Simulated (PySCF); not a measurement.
```xyz
19

C     2.6394    2.4693    1.1024
C     1.8217    1.6698    0.6935
C     0.8605    0.7582    0.1645
C     0.4637   -0.3536    0.8272
C    -0.5823   -1.2465    0.2182
C    -1.9171   -1.1800    0.9727
Si   -0.6639   -0.5845   -1.5644
O     0.1153   -1.5388   -2.6906
C     0.2425    1.0352   -1.1924
H     3.3624    3.1708    1.4752
H     0.8782   -0.5834    1.8154
H    -0.2302   -2.2944    0.2254
H    -2.6527   -1.8762    0.5413
H    -1.7922   -1.4405    2.0364
H    -2.3512   -0.1681    0.9341
H    -2.0476   -0.4403   -2.0926
H     1.0630   -1.6556   -2.5785
H    -0.4379    1.9034   -1.1412
H     1.0080    1.2931   -1.9427
```

Geometry: PBE0-D3(BJ)/def2-SVP.

Theory: wB97X-D/def2-SVPD, SCF density, gas phase (PySCF 2.14.0).

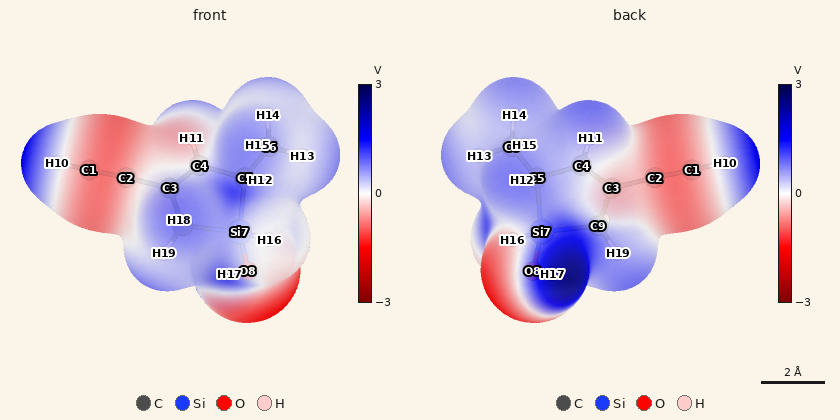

C7H10OSi. The molecular electrostatic potential painted on the density surface at 0.002 e/bohr³, seen from the front and from behind; the colour scale runs from red (negative) to blue (positive).

Q: Which sites attract a positive test charge, and which a negative one?

A: A positive charge is drawn to the negative regions and a negative charge to the positive ones. The most negative region (about −1.4 V) lies over O8, the most positive (about +2.5 V) over H17. O8 is a likely acceptor of a hydrogen bond.

Q: What dipole moment does the calculation give?

A: Its dipole moment is 0.97 D.

Time and hardware: the TDDFT wB97X-D/def2-SVPD run behind this (19 atoms in its input) took 8.5 min of wall time on one thread of Intel Xeon at 2.7 GHz, with a peak memory of 1.3 GiB. The host was shared with other jobs, which can slow a run.
